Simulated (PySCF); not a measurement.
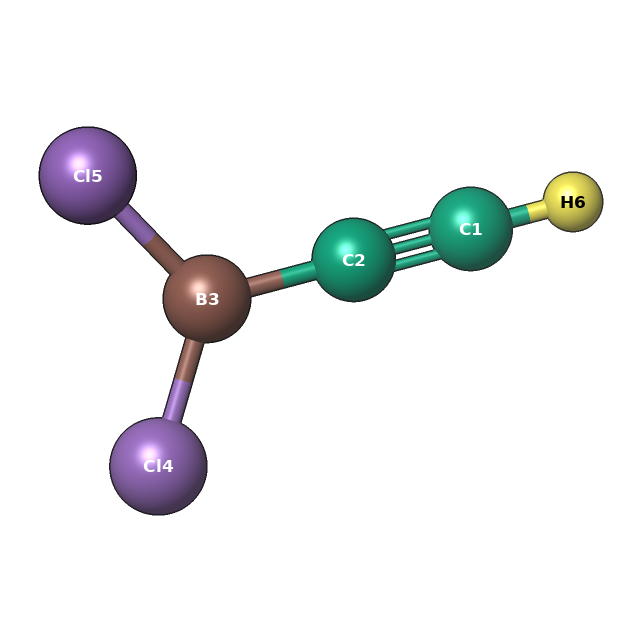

The geometry was computed by an optimisation with GFN2-xTB. No frequency run is at hand to confirm it as a minimum. Method: delta-SCF UKS SCAN, pcX-2 on the ionised atom, pcseg-1 elsewhere, spin-free X2C (PySCF 2.14.0).

Give the core-electron binding energies (to vacuum; p and d levels without spin–orbit splitting) of C1 1s, C2 1s, B3 1s, Cl4 1s, Cl4 2p.

| atom | level | binding energy (eV) |
| --- | --- | --- |
| C1 | 1s | 291.2 |
| C2 | 1s | 291.0 |
| B3 | 1s | 198.6 |
| Cl4 | 1s | 2829.2 |
| Cl4 | 2p | 207.2 |

The geometry is semi-empirical. Around B such bond lengths and angles can be off by a tenth of an ångström or more and by several degrees, and values that hang on the shape move with them.

Timing: the PySCF run behind this (6 atoms in its input) took 20 s on one thread (processor not recorded).
